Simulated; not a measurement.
# How the atoms sit in HfSi

HfSi (space group Cmmm, No. 65), a = 6.045 Å, b = 7.511 Å and c = 2.851 Å. Cell and atoms were relaxed with LDA.

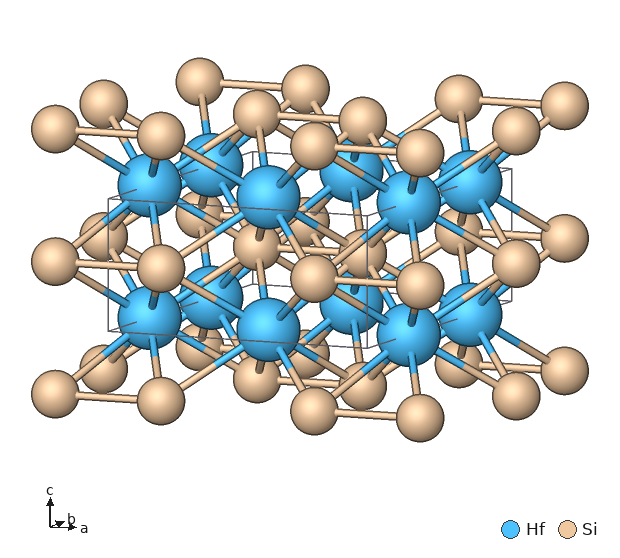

The frame is the conventional cell. Atoms beyond the cell are drawn where they complete the neighbours of those inside.

**How many Si atoms surround each Hf, and how far away?** Eight Si, 2.79–2.86 Å away.

**And seen from Si: to which atoms is it bound?** To eight Hf and one Si.

The structure was constructed for the calculation and doesn't come from an experiment.
